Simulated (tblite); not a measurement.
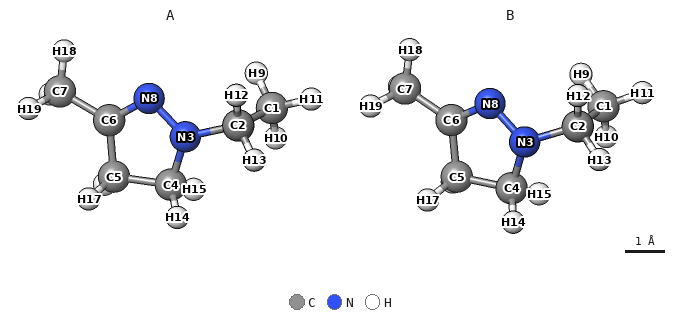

Two geometries of C₆H₁₂N₂, drawn at one scale. One is the start of a relaxation, the other its converged end. The picture is a ball-and-stick view, seen face on.

Theory: GFN2-xTB geometry optimisation, gas phase in tblite. 

Which geometry has the lower energy?

Structure B is the relaxed one. After 96 geometry steps the energy has fallen by 20.1 kJ/mol. The largest move after the best rigid fit is that of an H atom, 0.40 Å. Largest moves by element: H 0.40 Å, N 0.32 Å, C 0.25 Å. Some distances before and after: C–N 1.439 → 1.471 Å, C–N 1.466 → 1.440 Å, C–C 1.498 → 1.519 Å, C–N 1.292 → 1.272 Å. Bond angles that change, for instance: N–N–C 105.0° → 111.2°, C–N–N 121.0° → 116.4°, C–N–N 114.6° → 110.7°.
